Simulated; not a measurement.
| atom | x (Å) | y (Å) | z (Å) |
| --- | --- | --- | --- |
| C | 0.0000 | 0.0000 | -0.8179 |
| C | 0.0000 | 0.0000 | 0.5465 |
| Ge | 0.0000 | 0.0000 | 2.2701 |
| N | 0.0000 | 0.0000 | -1.9987 |

Geometry: PBE0-D3(BJ)/def2-SVPD.

Computed with isolated molecule in a Gaussian basis; Kohn-Sham density functional theory, functional PBE0.

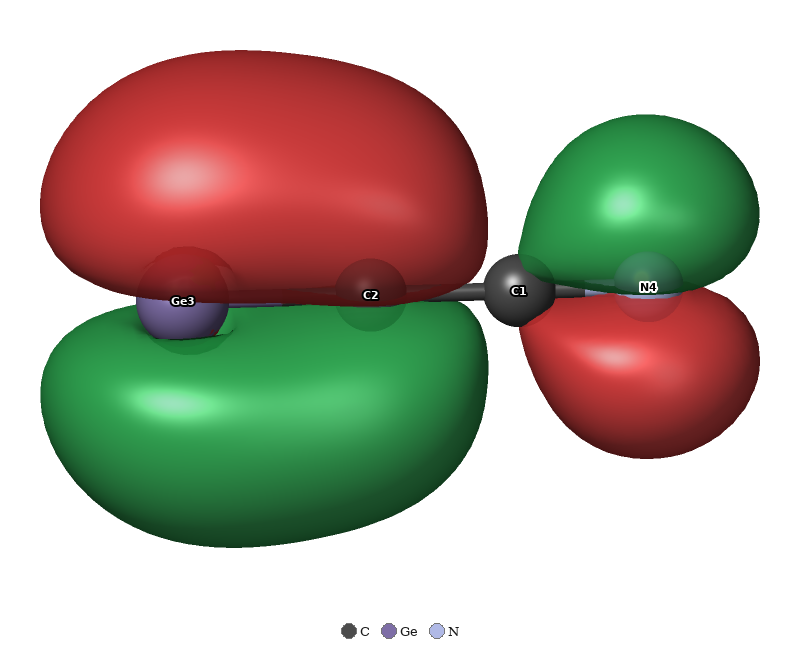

C₂GeN (charge −1). The HOMO at ±0.06 Å⁻³ᐟ² (green and red are the two phases), seen from one side.

Q: What is the character of this orbital?

A: It lies mainly on Ge3 (about 35 %), C2 (about 35 %), N4 (about 20 %) and C1 (about 10 %); π-bonding across Ge3–C2. It is one of a degenerate set, so its orientation is arbitrary. Its energy is −1.27 eV.

The run behind this (4 atoms in its input) took 3.3 s of wall time on 2 threads of Arm Neoverse V1. The host was shared with other jobs. The program was a development build.
